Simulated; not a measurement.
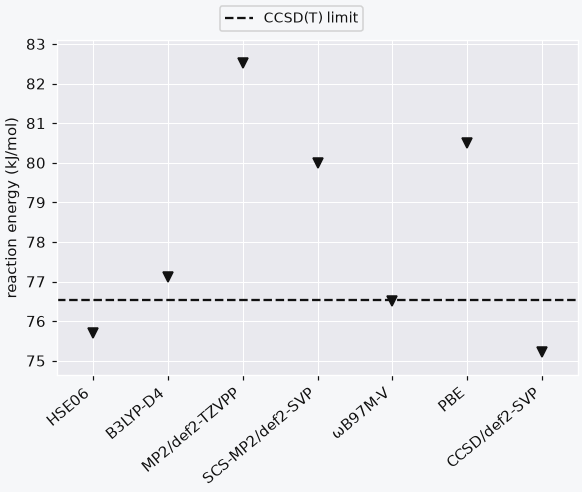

Electronic reaction energy of GaBH₃Cl (Cl[BH][GaH2]) + H₂ ([H][H]) → GaBH₄ ([BH2][GaH2]) + HCl (Cl) (SMILES in brackets) at several levels (functionals in def2-TZVPP unless a basis is named), isolated molecules at PBE0-D4 triple-zeta geometries, minima by their frequencies, no zero-point or thermal terms. The line is frozen-core CCSD(T) at the basis limit (MP2 extrapolated from triple and quadruple zeta, plus CCSD(T) less MP2 in a smaller set). No dispersion term is added to HSE06 and PBE. The distance of MP2/def2-TZVPP, SCS-MP2/def2-SVP and CCSD/def2-SVP to the limit includes basis error.

Question: What range do the values span, the line included?

Answer: From 75.2 kJ/mol (CCSD/def2-SVP) to 82.5 kJ/mol (MP2/def2-TZVPP).

Question: Give the values.

Answer:
```csv
level,kJ/mol,less CCSD(T) limit
HSE06,75.7,−0.8
B3LYP-D4,77.1,0.6
MP2/def2-TZVPP,82.5,6.0
SCS-MP2/def2-SVP,80.0,3.5
ωB97M-V,76.5,0.0
PBE,80.5,4.0
CCSD/def2-SVP,75.2,−1.3
CCSD(T) limit,76.5,0.0
```

Caveats: no scalar relativity up to krypton; outer-core shells are correlated without core-valence functions, which makes the correlated values less sure.
